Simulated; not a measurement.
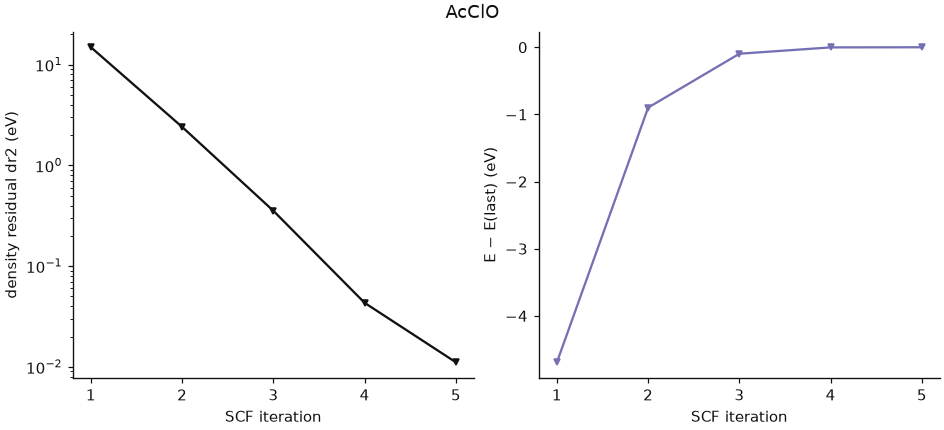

The plot shows the SCF iterations of a calculation: density residual dr2, Harris–Foulkes energy less its last value.

AcClO (6 atoms in the cell), run with an electronic-structure code.

```
crystal:
  lattice:
    - [4.2732175816, 0.0, 0.0]
    - [0.0, 4.2732175816, 0.0]
    - [0.0, 0.0, 7.1764952307]
  atoms:
    - { symbol: Ac, position: [0.5, 0.0, 0.1767035173] }
    - { symbol: Ac, position: [0.0, 0.5, 0.8232964827] }
    - { symbol: O, position: [0.0, 0.0, 0.0] }
    - { symbol: O, position: [0.5, 0.5, 0.0] }
    - { symbol: Cl, position: [0.5, 0.0, 0.6310391194] }
    - { symbol: Cl, position: [0.0, 0.5, 0.3689608806] }
basis:
  ecutwfc: 600
  ecutrho_ratio: 5
kpoints:
  mp_grid: { grid: [6, 6, 4] }
hamiltonian:
  xc: pbe
scf:
  occupations: { method: gaussian, width: 0.05 }
  max_iter: 5
output:
  forces: true
  stress: true
```

Run as:
```bash
dft run input.yaml --threads 4 --pin off --max-ram 8192MiB --backend cpu --events-out ev --progress --plain --runs-dir out
```

Q: Did the calculation converge?

A: The run gave up at step 5 without converging. The residual is still falling at the last step (down to 0.011).

Q: Read the residual at the first and at the last step drawn.

A: It starts near 15 and ends near 0.011 eV.

Q: What lies behind the failure?

A: The input holds a fault, too few SCF iterations: scf.max_iter set to 5.
